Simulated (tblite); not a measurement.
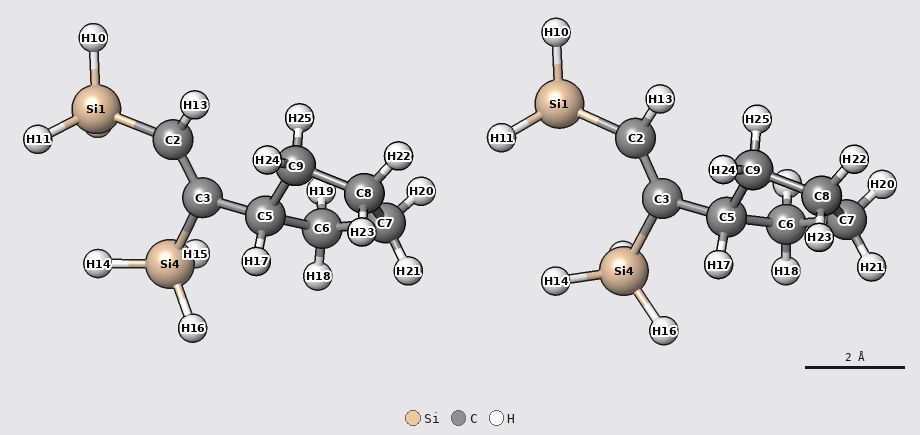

Two geometries of C$_{7}$H$_{16}$Si$_{2}$, drawn at one scale. One is the start of a relaxation, the other its converged end. The picture is a ball-and-stick view, seen at a tilt.

Theory: tblite, GFN2-xTB geometry optimisation, gas phase. 

Question: Which geometry has the lower energy?

Answer: The left one is the relaxed one. Over 121 geometry steps the energy falls by 0.139 eV. The largest move after the best rigid fit is that of an H atom, 0.73 Å. Largest moves by element: H 0.73 Å, Si 0.24 Å, C 0.19 Å. Near-neighbour distances that change, for instance: C–C 1.541 → 1.507 Å, H–Si 1.487 → 1.467 Å, C–Si 1.859 → 1.878 Å, C–H 1.106 → 1.091 Å. Among the angles between lasting bonds that change: Si–C–H 108.3° → 114.4°, Si–C–C 131.0° → 127.5°, C–C–H 112.4° → 110.0°. Groups turn about C–Si by about 20°.

Run time: the GFN2-xTB geometry optimisation behind this (25 atoms in its input) took 2.1 s (wall time) on one thread of Arm Neoverse N1, with a peak memory of 0.18 GiB. The host was shared with other jobs.
